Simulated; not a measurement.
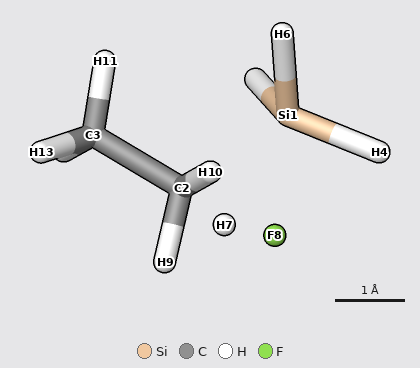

Fig. 1: The input geometry (stick view, seen at a tilt; atoms are numbered from 1 in the order of the input). Bond lengths as drawn: C–C 1.52 Å, C–H 1.09 to 1.10 Å and H–Si 1.45 to 1.49 Å.

# C$_{2}$H$_{9}$FSi: geometry relaxation (part 1 of 2)

C$_{2}$H$_{9}$FSi, computed with RKS PBE0/6-31G*.

The input holds or restrains some coordinates. It belongs to a series of runs on one base structure; here: pulled along the bonds that form and break, towards end B. Figures and captions count atoms from 1; the log counts them from 0 in places.

**The input**
```yaml
crystal:
  periodic: [false, false, false]
  atoms:
    - { symbol: Si, position_ang: [-0.4968, 0.3312, 1.385] }
    - { symbol: C, position_ang: [0.7055, 0.1566, -0.4193] }
    - { symbol: C, position_ang: [0.1139, -0.9946, -1.2197] }
    - { symbol: H, position_ang: [0.0876, 1.2746, 2.3204] }
    - { symbol: H, position_ang: [-1.9086, 0.0878, 1.1472] }
    - { symbol: H, position_ang: [-0.0282, -0.9817, 1.901] }
    - { symbol: H, position_ang: [-0.1347, 1.2416, -0.1731] }
    - { symbol: F, position_ang: [-0.8998, 2.0049, 0.3596] }
    - { symbol: H, position_ang: [1.0774, 0.9121, -1.1314] }
    - { symbol: H, position_ang: [1.6027, -0.1623, 0.106] }
    - { symbol: H, position_ang: [-0.1549, -1.8226, -0.5677] }
    - { symbol: H, position_ang: [-0.7848, -0.6781, -1.7461] }
    - { symbol: H, position_ang: [0.8208, -1.3694, -1.9618] }
basis:
  gaussian: { orbitals: "6-31G*" }
hamiltonian:
  xc: pbe0
relax:
  f_tol: 0.15
  max_steps: 25
  restrain:
    - { distance: [0, 7], at: 1.68, k: 30.0 }
    - { distance: [6, 1], at: 1.07, k: 30.0 }
    - { distance: [0, 1], at: 3.17, k: 30.0 }
    - { distance: [6, 7], at: 2.18, k: 30.0 }
output:
  orbitals: {}
```

Launch command:
```bash
dft run input.yaml --threads 2 --pin off --max-ram 3072MiB --backend cpu --events-out ev --progress --plain --runs-dir out
```

**Log**
```
The last accepted step is kept in [file] (removed where the run ends without a failure and the disk answers)
Engine: dft, x86_64-unknown-linux-gnu
Functional definition: PBE0
  parameter a = 0.25
  parameter kappa = 0.804
  parameter beta = 0.06672455060314922
  exchange = (1 - a)*pbe_x(kappa = kappa, mu = beta*pi^2/3) + a*exact_x
  correlation = pbe_c(beta = beta)
947 factors; integrals over basis functions are off by at most 6.1e-4 eV
mean field evaluation 1: about -12799.7415 eV, gradient 4.5e1 eV
mean field evaluation 2: about -12798.4131 eV, gradient 5.2e1 eV
mean field evaluation 4: about -12803.9645 eV, gradient 2.3e0 eV
mean field evaluation 8: about -12803.9972 eV, gradient 1.1e-1 eV
mean field -12803.99726316 eV, -470.5382205601 hartree, gradient 2.9e-5 eV, S^2 0.000000; 0 other end points of the search recorded, 0 dependent functions left out
the calculation of the forces begins
reference -12803.99728516 eV, -470.5382213687 hartree; 22, 22 occupied and 60, 60 virtual orbitals, 947 factors
relax step   1: F+E_penalty+E_count = -12803.99726316 eV  Δ(F+E_penalty+E_count) = +0.000e0 eV  max|allowed force component| = 1.088e0 eV/Å  E_restraint = 32.25573273 eV  max|allowed force component, restraints' pulls added| = 2.552e1 eV/Å  Δτ_max = 0.0000 Å  (25 SCF iters, accepted)
  distance Si 0 - F 7 = 2.0038 Å
  distance H 6 - C 1 = 1.3942 Å
  distance Si 0 - C 1 = 2.1752 Å
  distance H 6 - F 7 = 1.2049 Å
these checks for a lower state are left out or cut short: starts, cluster_reference, orbital_swaps, neighbouring_geometries, increment
947 factors; integrals over basis functions are off by at most 5.6e-4 eV
mean field evaluation 16: about -12802.5667 eV, gradient 1.4e1 eV
mean field -12803.60257165 eV, -470.5237159147 hartree, gradient 6.2e-5 eV, S^2 0.000000; 0 other end points of the search recorded, 0 dependent functions left out
[... from here on the field's lines of each further geometry are left out, up to the last ...]
relax step   2: F+E_penalty+E_count = -12803.60257165 eV  Δ(F+E_penalty+E_count) = +3.947e-1 eV  max|allowed force component| = 2.664e0 eV/Å  E_restraint = 15.52629342 eV  max|allowed force component, restraints' pulls added| = 1.856e1 eV/Å  Δτ_max = 0.1949 Å  (30 SCF iters, accepted)
relax step   3: F+E_penalty+E_count = -12803.60876488 eV  Δ(F+E_penalty+E_count) = -6.193e-3 eV  max|allowed force component| = 3.774e0 eV/Å  E_restraint = 5.50526622 eV  max|allowed force component, restraints' pulls added| = 9.304e0 eV/Å  Δτ_max = 0.1949 Å  (29 SCF iters, accepted)
relax step   4: F+E_penalty+E_count = -12804.20830590 eV  Δ(F+E_penalty+E_count) = -5.995e-1 eV  max|allowed force component| = 2.772e0 eV/Å  E_restraint = 0.48098937 eV  max|allowed force component, restraints' pulls added| = 2.298e0 eV/Å  Δτ_max = 0.1949 Å  (28 SCF iters, accepted)
relax step   5: F+E_penalty+E_count = -12805.26437898 eV  Δ(F+E_penalty+E_count) = -1.056e0 eV  max|allowed force component| = 1.262e0 eV/Å  E_restraint = 0.05085154 eV  max|allowed force component, restraints' pulls added| = 1.141e0 eV/Å  Δτ_max = 0.1901 Å  (26 SCF iters, accepted)
relax step   6: F+E_penalty+E_count = -12805.96931568 eV  Δ(F+E_penalty+E_count) = -7.049e-1 eV  max|allowed force component| = 9.742e-1 eV/Å  E_restraint = 0.01490370 eV  max|allowed force component, restraints' pulls added| = 9.742e-1 eV/Å  Δτ_max = 0.1951 Å  (26 SCF iters, accepted)
relax step   7: F+E_penalty+E_count = -12806.48033244 eV  Δ(F+E_penalty+E_count) = -5.110e-1 eV  max|allowed force component| = 1.080e0 eV/Å  E_restraint = 0.02217701 eV  max|allowed force component, restraints' pulls added| = 6.211e-1 eV/Å  Δτ_max = 0.1950 Å  (26 SCF iters, accepted)
relax step   8: F+E_penalty+E_count = -12806.77051199 eV  Δ(F+E_penalty+E_count) = -2.902e-1 eV  max|allowed force component| = 1.163e0 eV/Å  E_restraint = 0.03936111 eV  max|allowed force component, restraints' pulls added| = 3.140e-1 eV/Å  Δτ_max = 0.1950 Å  (23 SCF iters, accepted)
relax step   9: F+E_penalty+E_count = -12806.84745457 eV  Δ(F+E_penalty+E_count) = -7.694e-2 eV  max|allowed force component| = 1.074e0 eV/Å  E_restraint = 0.04474196 eV  max|allowed force component, restraints' pulls added| = 1.783e-1 eV/Å  Δτ_max = 0.2000 Å  (25 SCF iters, accepted)
relax step  10: F+E_penalty+E_count = -12806.86973409 eV  Δ(F+E_penalty+E_count) = -2.228e-2 eV  max|allowed force component| = 8.836e-1 eV/Å  E_restraint = 0.03624114 eV  max|allowed force component, restraints' pulls added| = 1.077e-1 eV/Å  Δτ_max = 0.2000 Å  (25 SCF iters, accepted)
relax step  11: F+E_penalty+E_count = -12806.86656173 eV  Δ(F+E_penalty+E_count) = +3.172e-3 eV  max|allowed force component| = 9.001e-1 eV/Å  E_restraint = 0.03549057 eV  max|allowed force component, restraints' pulls added| = 4.444e-1 eV/Å  Δτ_max = 0.1915 Å  (25 SCF iters, rejected (line search))
relax step  12: F+E_penalty+E_count = -12806.88124844 eV  Δ(F+E_penalty+E_count) = -1.151e-2 eV  max|allowed force component| = 9.203e-1 eV/Å  E_restraint = 0.03624443 eV  max|allowed force component, restraints' pulls added| = 8.096e-2 eV/Å  Δτ_max = 0.0943 Å  (22 SCF iters, accepted)
relax step  13: F+E_penalty+E_count = -12806.88995435 eV  Δ(F+E_penalty+E_count) = -8.706e-3 eV  max|allowed force component| = 9.229e-1 eV/Å  E_restraint = 0.03266409 eV  max|allowed force component, restraints' pulls added| = 2.030e-1 eV/Å  Δτ_max = 0.0977 Å  (23 SCF iters, accepted)
relax step  14: F+E_penalty+E_count = -12806.90650358 eV  Δ(F+E_penalty+E_count) = -1.655e-2 eV  max|allowed force component| = 9.598e-1 eV/Å  E_restraint = 0.02646844 eV  max|allowed force component, restraints' pulls added| = 4.079e-1 eV/Å  Δτ_max = 0.1463 Å  (26 SCF iters, accepted)
relax step  15: F+E_penalty+E_count = -12806.93467991 eV  Δ(F+E_penalty+E_count) = -2.818e-2 eV  max|allowed force component| = 9.255e-1 eV/Å  E_restraint = 0.02071260 eV  max|allowed force component, restraints' pulls added| = 5.340e-1 eV/Å  Δτ_max = 0.1930 Å  (25 SCF iters, accepted)
relax step  16: F+E_penalty+E_count = -12806.97981499 eV  Δ(F+E_penalty+E_count) = -4.514e-2 eV  max|allowed force component| = 9.155e-1 eV/Å  E_restraint = 0.01999190 eV  max|allowed force component, restraints' pulls added| = 4.251e-1 eV/Å  Δτ_max = 0.1913 Å  (25 SCF iters, accepted)
relax step  17: F+E_penalty+E_count = -12807.03892136 eV  Δ(F+E_penalty+E_count) = -5.911e-2 eV  max|allowed force component| = 8.184e-1 eV/Å  E_restraint = 0.02138324 eV  max|allowed force component, restraints' pulls added| = 1.566e-1 eV/Å  Δτ_max = 0.2000 Å  (25 SCF iters, accepted)
relax step  18: F+E_penalty+E_count = -12807.06296989 eV  Δ(F+E_penalty+E_count) = -2.405e-2 eV  max|allowed force component| = 8.124e-1 eV/Å  E_restraint = 0.02093210 eV  max|allowed force component, restraints' pulls added| = 6.772e-2 eV/Å  Δτ_max = 0.2000 Å  (25 SCF iters, accepted)
relax step  19: F+E_penalty+E_count = -12807.06645401 eV  Δ(F+E_penalty+E_count) = -3.484e-3 eV  max|allowed force component| = 8.056e-1 eV/Å  E_restraint = 0.02151768 eV  max|allowed force component, restraints' pulls added| = 1.930e-1 eV/Å  Δτ_max = 0.1950 Å  (22 SCF iters, accepted)
the calculation of the forces begins
reference -12807.07228645 eV, -470.6512255816 hartree; 22, 22 occupied and 60, 60 virtual orbitals, 947 factors
relax step  20: F+E_penalty+E_count = -12807.07226191 eV  Δ(F+E_penalty+E_count) = -5.808e-3 eV  max|allowed force component| = 7.839e-1 eV/Å  E_restraint = 0.02085901 eV  max|allowed force component, restraints' pulls added| = 5.525e-2 eV/Å  Δτ_max = 0.0759 Å  (23 SCF iters, accepted)
```

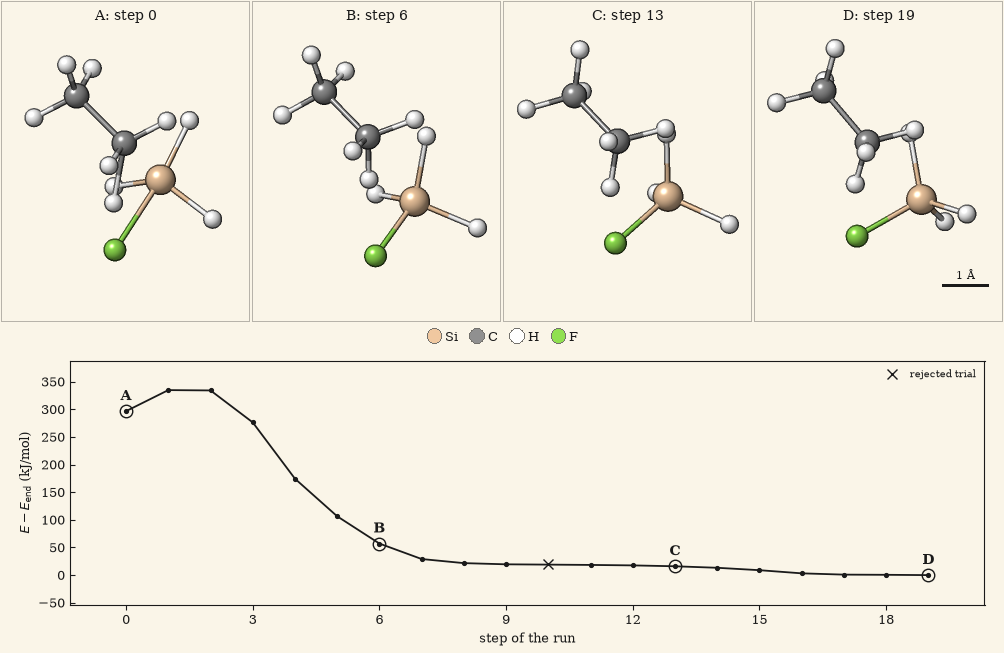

Fig. 2: Frames of the restrained relaxation (ball-and-stick view, seen at a tilt) above the curves, on which the letters mark them (the first geometry is step 0 here and step 1 in the log).

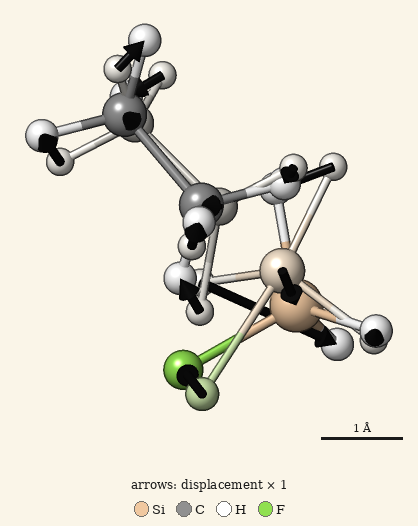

Fig. 3: Start (faint) and end (solid) with the displacements as black arrows, at true length (ball-and-stick view, seen at a tilt). The two geometries are laid on each other by the best rigid fit. After 19 geometry steps the energy has fallen by 296.7 kJ/mol. Largest force component: 1.1 eV/Å at the start, 0.78 eV/Å at the end. The line search rejected the trial step at point 10 (counted from 0) and went back. The atom that moves furthest after the best rigid fit is H5 (2.02 Å). By element the largest moves are H 2.02 Å, F 1.08 Å, Si 0.68 Å, C 0.39 Å. Distances before and after: Si1–F8 2.004 → 1.647 Å, C2–H7 1.394 → 1.082 Å, Si1–H5 1.452 → 1.488 Å, Si1–H4 1.451 → 1.483 Å. New bonds form: C2–H7 (1.39 → 1.08 Å). Among the angles that change: H6–Si1–F8 168.2° → 110.0°, H7–C2–H9 77.5° → 107.2°, H4–Si1–F8 82.4° → 109.9°. (Atoms are counted from 1 in the order of the input.)

```
  distance Si 0 - F 7 = 1.6470 Å
  distance H 6 - C 1 = 1.0823 Å
  distance Si 0 - C 1 = 3.1821 Å
  distance H 6 - F 7 = 2.1828 Å
947 factors; integrals over basis functions are off by at most 6.6e-4 eV
mean field -12807.07226191 eV, -470.6512246799 hartree, gradient 4.3e-5 eV, S^2 0.000000; 1 other end points of the search recorded, 0 dependent functions left out
the calculation of the forces begins
reference -12807.07228645 eV, -470.6512255816 hartree; 22, 22 occupied and 60, 60 virtual orbitals, 947 factors
Total energy: -12807.07228645 eV, -470.6512255816 hartree
Atom 0 at    -0.952215     0.546013     1.858556 Å, force    -0.651716     0.567640    -0.423798 eV/Å
Atom 1 at     0.872745     0.223218    -0.728131 Å, force     0.474591    -0.320443    -0.311574 eV/Å
Atom 2 at     0.351492    -0.936182    -1.565479 Å, force     0.013354     0.028477    -0.045189 eV/Å
Atom 3 at     0.352070     1.150633     2.221673 Å, force     0.010118     0.010932    -0.008883 eV/Å
Atom 4 at    -1.851508     0.583643     3.042948 Å, force    -0.002474     0.001613    -0.012172 eV/Å
Atom 5 at    -0.793756    -0.857501     1.410150 Å, force    -0.012635    -0.012854     0.002790 eV/Å
Atom 6 at     0.084956     0.934119    -0.515342 Å, force    -0.222660     0.238601     0.032854 eV/Å
Atom 7 at    -1.674085     1.436044     0.675569 Å, force     0.376373    -0.510834     0.783858 eV/Å
Atom 8 at     1.665863     0.766004    -1.253274 Å, force     0.022986     0.013804    -0.031868 eV/Å
Atom 9 at     1.304459    -0.133000     0.212924 Å, force     0.005364     0.015821     0.015064 eV/Å
Atom 10 at    -0.443481    -1.481802    -1.046287 Å, force    -0.017152    -0.006365     0.017001 eV/Å
Atom 11 at    -0.062055    -0.578139    -2.514179 Å, force    -0.009298    -0.020291    -0.013776 eV/Å
Atom 12 at     1.145615    -1.652951    -1.799029 Å, force     0.013149    -0.006101    -0.004306 eV/Å
Dipole moment:     0.150625    -0.156136     0.168840 e Å
```

**Trajectory as extended XYZ (Å, eV, eV/Å), 17 of the 20 frames kept, from step=1 to step=20**
```
13
Properties=species:S:1:pos:R:3:forces:R:3 step=1 energy=-12803.99726
Si   -0.4968    0.3312    1.3850    0.6104   0.3473  -1.0876
C     0.7055    0.1566   -0.4193   -0.6446  -0.2208   0.3307
C     0.1139   -0.9946   -1.2197    0.0098   0.0488  -0.0007
H     0.0876    1.2746    2.3204    0.1234   0.2523   0.6716
H    -1.9086    0.0878    1.1472   -0.6359  -0.2247   0.1517
H    -0.0282   -0.9817    1.9010    0.2606  -0.3695  -0.1180
H    -0.1347    1.2416   -0.1731   -0.3594   0.5788   0.5005
F    -0.8998    2.0049    0.3596    0.6365  -0.4498  -0.7392
H     1.0774    0.9121   -1.1314   -0.0372   0.2067   0.1241
H     1.6027   -0.1623    0.1060    0.2263   0.1228   0.2729
H    -0.1549   -1.8226   -0.5677   -0.0833  -0.2414   0.1061
H    -0.7848   -0.6781   -1.7461   -0.1993   0.0152  -0.1261
H     0.8208   -1.3694   -1.9618    0.0927  -0.0657  -0.0860
13
Properties=species:S:1:pos:R:3:forces:R:3 step=2 energy=-12803.60257
Si   -0.6127    0.4064    1.5026    1.0004   1.1029  -2.5021
C     0.7777    0.1615   -0.5482   -2.0693  -0.1120   2.6639
C     0.1144   -1.0009   -1.2324    0.1714   0.1381  -0.5408
H     0.0917    1.2925    2.3450    0.4468   0.7269   1.5571
H    -1.9393    0.0850    1.1506   -1.6904  -0.5557   0.2618
H    -0.0330   -0.9709    1.8978   -0.0359   0.5298  -0.5098
H    -0.0110    1.1066   -0.2397    0.7025  -1.7469   0.8717
F    -0.9712    2.0172    0.4683    0.3931  -1.2885   0.6333
H     1.0963    0.9379   -1.1622    1.4379   1.1150  -2.0441
H     1.6082   -0.1590    0.1000   -0.2148   0.5171  -0.0300
H    -0.1543   -1.8224   -0.5654    0.0631   0.0518   0.1858
H    -0.7876   -0.6783   -1.7489   -0.1768  -0.0387  -0.1924
H     0.8208   -1.3754   -1.9674   -0.0279  -0.4397  -0.3546
13
Properties=species:S:1:pos:R:3:forces:R:3 step=3 energy=-12803.60877
Si   -0.7089    0.4921    1.5785    1.1712   0.9265  -2.7170
C     0.8335    0.1570   -0.6418   -1.8139  -0.7674   3.7744
C     0.1168   -1.0019   -1.2433    0.2953  -0.1573  -0.9901
H     0.0994    1.3056    2.3710    0.6953   0.9486   2.0337
H    -1.9682    0.0761    1.1548   -2.2322  -0.8028   0.2970
H    -0.0372   -0.9527    1.8862   -0.3870   1.3060  -0.6712
H     0.1128    0.9746   -0.3121   -0.1593  -1.2338   1.4906
F    -1.0532    2.0274    0.5970    0.5689  -1.9471   1.0508
H     1.1243    0.9533   -1.2011    2.3421   1.5766  -3.2496
H     1.6029   -0.1505    0.0995   -0.3602   0.6106  -0.4512
H    -0.1521   -1.8185   -0.5629    0.1827   0.3019   0.2057
H    -0.7894   -0.6788   -1.7518   -0.1507  -0.0403  -0.2297
H     0.8193   -1.3836   -1.9739   -0.1524  -0.7216  -0.5431
13
Properties=species:S:1:pos:R:3:forces:R:3 step=5 energy=-12805.26438
Si   -0.8640    0.6034    1.7261   -0.0603   1.0827  -0.9360
C     0.9389    0.1497   -0.7784   -0.3296   0.3301   1.2623
C     0.1677   -1.0198   -1.3325    0.1560  -0.1742  -0.2679
H     0.0673    1.3404    2.6429   -0.8057  -0.1944   0.8563
H    -2.1776    0.0036    1.3218   -0.3320   0.0861   1.1406
H    -0.1240   -0.6986    1.7800    0.3873   0.0241  -0.6916
H     0.2414    0.8307   -0.3291   -0.7405   0.4054   0.8790
F    -1.1615    1.9814    0.8318    0.6240  -0.9526  -0.0913
H     1.3373    0.8971   -1.4490    0.8258  -0.4558  -0.9539
H     1.6518   -0.1301    0.0158    0.1121   0.0953  -0.5563
H    -0.1060   -1.7588   -0.5603    0.2157   0.2632  -0.1079
H    -0.7672   -0.6919   -1.7973    0.0797  -0.0355  -0.2076
H     0.7958   -1.5070   -2.0717   -0.1325  -0.4744  -0.3255
```

Timing: the PBE0/6-31G* relaxation behind this (13 atoms in its input) took 23 s on 2 threads of Intel Xeon 6975P-C (Granite Rapids), with a peak memory of 0.18 GiB. The host was shared with other jobs. The program was a development build.
